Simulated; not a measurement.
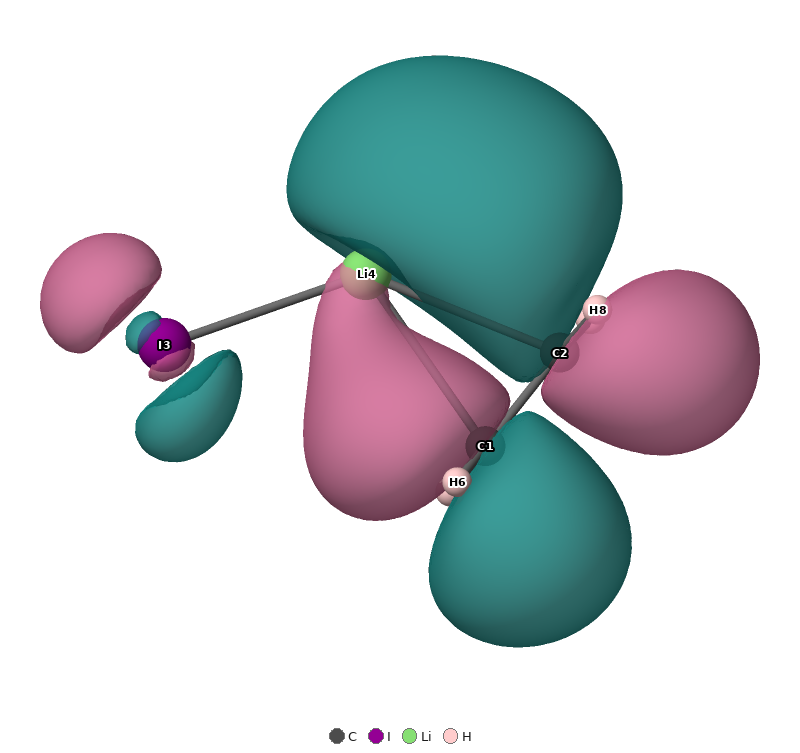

C₂H₄ILi. The LUMO at ±0.05 Å⁻³ᐟ² (teal and pink are the two phases), seen across its widest extent.

Geometry: PBE-D3(BJ)/def2-SVP; core potentials replace the inner electrons of I.

These are results of isolated molecule in a Gaussian basis; Kohn-Sham density functional theory, functional PBE0, not measurements.

```xyz
8

C     1.2163    0.5409   -0.3104
C     2.4165    0.8285   -0.8645
I     0.1411    3.2736    2.1058
Li    1.9069    2.6158    0.5949
H     0.2675    0.8599   -0.7726
H     1.1274   -0.0357    0.6252
H     2.4954    1.3710   -1.8230
H     3.3603    0.4701   -0.4172
```

### Where does this orbital lie, and at what energy?

By Hirshfeld shares it lies mainly on C1 (about 30 %), C2 (about 30 %) and Li4 (about 20 %); π-antibonding (π*) across C1–C2. Its energy is −1.92 eV.

Timing: the run behind this (8 atoms in its input) took 4.5 s of wall time on 2 threads of Arm Neoverse V2. The host was shared, and the program was a development build.
